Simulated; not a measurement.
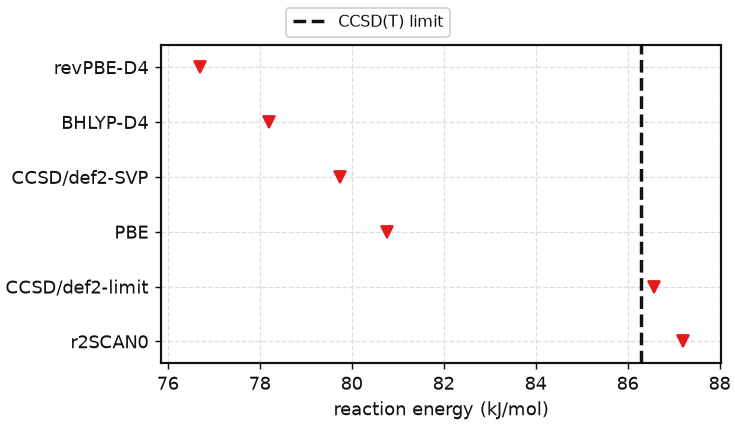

Electronic reaction energy of C₂H₅FO (CC(O)F) + GaH₃SO ([OH][GaH][SH]) → CH₅GaOS (C[O][GaH][SH]) + CH₃FO (OCF) (SMILES in brackets) at several levels (functionals in def2-TZVPP unless a basis is named), isolated molecules at PBE0-D4 triple-zeta geometries, minima by their frequencies, no zero-point or thermal terms. The line is frozen-core CCSD(T) at the basis limit (MP2 extrapolated from triple and quadruple zeta, plus CCSD(T) less MP2 in a smaller set). No dispersion term is added to PBE and r2SCAN0. The distance of CCSD/def2-SVP to the limit includes basis error.

### Which level comes closest to the line (CCSD(T) limit), and which misses most?

Closest CCSD/def2-limit (86.6 kJ/mol), against 86.3 kJ/mol; farthest revPBE-D4 (76.7 kJ/mol).

### Give the values.

```csv
level,kJ/mol,less CCSD(T) limit
revPBE-D4,76.7,−9.6
BHLYP-D4,78.2,−8.1
CCSD/def2-SVP,79.7,−6.6
PBE,80.8,−5.5
CCSD/def2-limit,86.6,0.3
r2SCAN0,87.2,0.9
CCSD(T) limit,86.3,0.0
```

Caveats: no scalar relativity up to krypton; outer-core shells are correlated without core-valence functions, which makes the correlated values less sure; one conformer of each flexible molecule.
